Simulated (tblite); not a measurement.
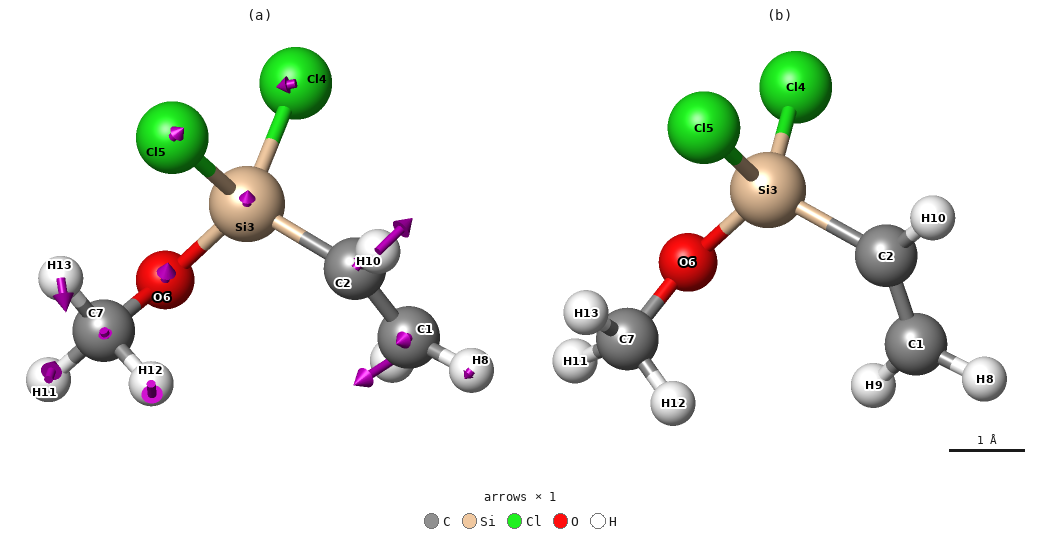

The structure of C3H6Cl2OSi before (left) and after (right) a relaxation, at one scale. The purple arrows give the displacements, at their true length.

A ball-and-stick model, seen face on.

Theory: tblite 0.8.0, GFN2-xTB geometry optimisation, gas phase. 

What changed between the two?

Over 101 geometry steps the energy falls by 0.617 eV. H9 moves most after the best rigid fit: 0.79 Å. Largest moves by element: H 0.79 Å, O 0.34 Å, C 0.29 Å, Cl 0.28 Å, Si 0.24 Å. Among the contacts that change: Si3–Cl4 2.101 → 2.004 Å, Si3–Cl5 2.121 → 2.030 Å, Si3–O6 1.701 → 1.619 Å, C2–Si3 1.826 → 1.887 Å. Bond angles that change, for instance: Si3–O6–C7 111.3° → 130.2°, Cl4–Si3–O6 112.6° → 101.9°, C2–C1–H8 115.7° → 122.2°. Among other motions, groups turn about C2–Si3 by about 25°. The run took 1.3 s on 1 thread of Arm Neoverse N1, with other jobs on the host.
